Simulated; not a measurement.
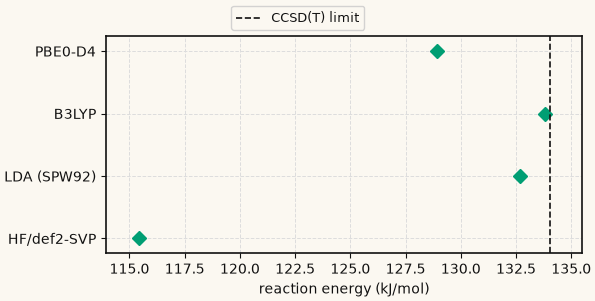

Electronic reaction energy of CH₃ClF₂Si (C[Si](F)(F)Cl) + H₂ ([H][H]) → CH₄ClFSi (C[SiH](F)Cl) + HF (F) (SMILES in brackets) at several levels (functionals in def2-TZVPP unless a basis is named), isolated molecules at PBE0-D4 triple-zeta geometries, minima by their frequencies, no zero-point or thermal terms. The line is frozen-core CCSD(T) at the basis limit (MP2 extrapolated from triple and quadruple zeta, plus CCSD(T) less MP2 in a smaller set). No dispersion term is added to B3LYP. The distance of HF/def2-SVP to the limit includes basis error.

**Which level comes closest to the line (CCSD(T) limit), and which misses most?**

Closest B3LYP (133.8 kJ/mol), against 134.0 kJ/mol; farthest HF/def2-SVP (115.4 kJ/mol).

**Give the values.**

```
        level  kJ/mol  less CCSD(T) limit
      PBE0-D4   128.9                −5.1
        B3LYP   133.8                −0.2
  LDA (SPW92)   132.7                −1.3
  HF/def2-SVP   115.4               −18.6
CCSD(T) limit   134.0                 0.0
```
